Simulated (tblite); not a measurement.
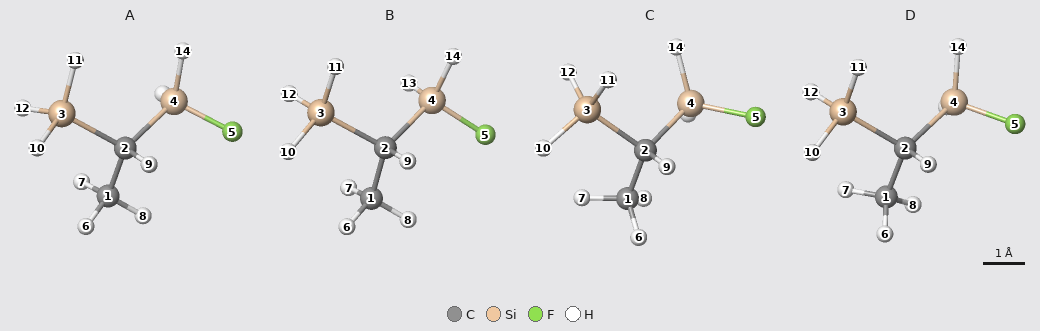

4 geometries from one relaxation of C₂H₉FSi₂, in shuffled order. A ball-and-stick model, seen at a tilt.

Level of theory: GFN2-xTB geometry optimisation, gas phase in tblite. 

Put them in the order of the run, from the start to the converged end.

Answer. C, D, A, B. They are steps 0, 49, 63, 138, at +13.6 kcal/mol, +3.01 kcal/mol, +0.98 kcal/mol relative to the last. The energy falls by 13.6 kcal/mol in 138 geometry steps. The largest move after the best rigid fit is that of H7, 1.12 Å. By element the largest moves are H 1.12 Å, F 1.04 Å, Si 0.18 Å, C 0.11 Å. Among the contacts that change: Si4–F5 1.707 → 1.616 Å, C2–Si3 1.862 → 1.905 Å, C2–Si4 1.854 → 1.898 Å, C1–C2 1.497 → 1.532 Å. Bond angles that change, for instance: F5–Si4–H14 109.7° → 104.0°, Si3–C2–Si4 107.7° → 113.0°, C2–C1–H7 105.6° → 110.8°. Among other motions, groups turn about C1–C2 by about 60°, C2–Si4 by about 45°.

Time and hardware: the GFN2-xTB geometry optimisation behind this (14 atoms in its input) took 1.2 s (wall time) on one thread of Arm Neoverse N1, with a peak memory of 0.18 GiB. The host was shared with other jobs.
